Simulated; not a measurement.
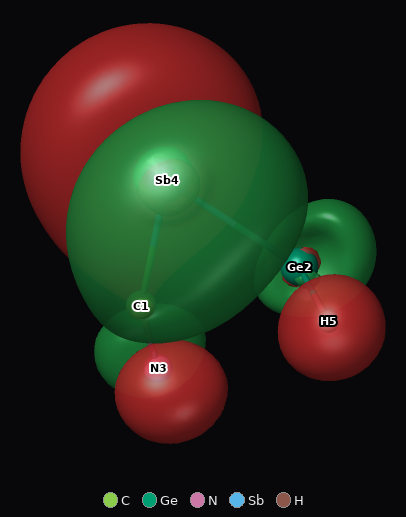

The picture shows: CHGeNSb (doublet). One frontier orbital at ±0.06 Å⁻³ᐟ² (green and red are the two phases), seen at an oblique angle.

Geometry: B3LYP-D3(BJ)/def2-SVP; core potentials replace the inner electrons of Sb.

Level of theory: isolated molecule in a Gaussian basis; Kohn-Sham density functional theory, functional PBE0.

```
atom    x (Å)    y (Å)    z (Å)
   C  -1.2958  -0.0598  -0.6904
  Ge  -0.4548  -0.3230   1.6101
   N  -1.7956   0.8965  -0.2153
  Sb  -0.1525  -1.8630  -0.7101
   H   0.8411   0.5040   1.1464
```

### Which orbital is it: HOMO (β) or LUMO (β)?

The LUMO (β), at −3.62 eV. It lies mainly on Sb4 (about 80 %), Ge2 (about 5 %), N3 (about 5 %) and C1 (about 5 %).

The run behind this (5 atoms in its input) needed 6.9 s (wall time) on 2 threads of Intel Xeon 6975P-C (Granite Rapids). The host was shared, so the time is rough. The program was a development build.
